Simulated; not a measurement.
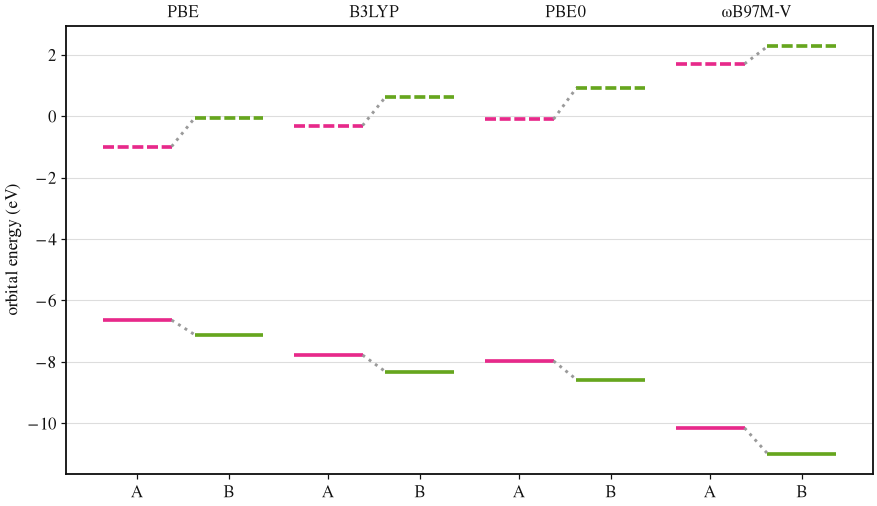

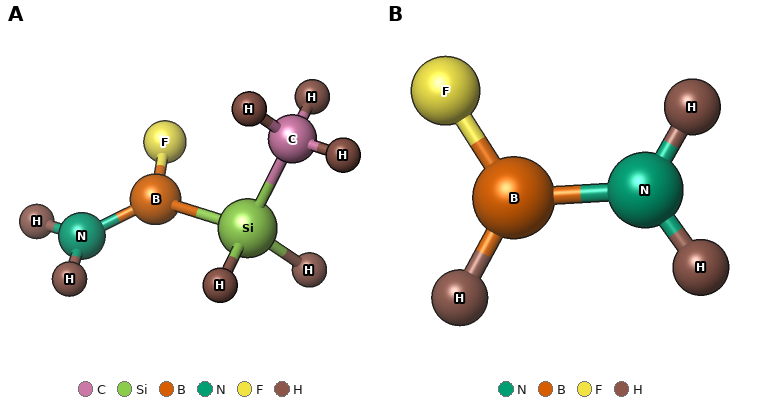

One change: A, CH₇BFNSi (SMILES C[SiH2]B(N)F), becomes B, BNH₃F (SMILES NBF). CH₅Si (bound through Si) on B is replaced by H. HOMO (solid) and LUMO (dashed) computed in def2-TZVPP at PBE0-D4/def2-TZVP geometries, both minima by their frequencies, gas phase. Empty levels above zero depend strongly on the basis.

What does the change do to HOMO and LUMO?

PBE: the HOMO falls by 0.47 eV, the LUMO rises by 0.92 eV, and the separation goes from 5.65 to 7.05 eV. B3LYP: the HOMO falls by 0.54 eV, the LUMO rises by 0.93 eV, and the separation goes from 7.47 to 8.94 eV. PBE0: the HOMO falls by 0.61 eV, the LUMO rises by 1.02 eV, and the separation goes from 7.87 to 9.50 eV. ωB97M-V: the HOMO falls by 0.83 eV, the LUMO rises by 0.57 eV, and the separation goes from 11.85 to 13.25 eV.

Do the functionals agree on the effect?

They agree on the direction for both levels; the HOMO shift lies between −0.83 and −0.47 eV and the LUMO shift between 0.57 and 1.02 eV, while the separations themselves differ by up to 6.2 eV between functionals.

Note: one conformer of each flexible molecule.
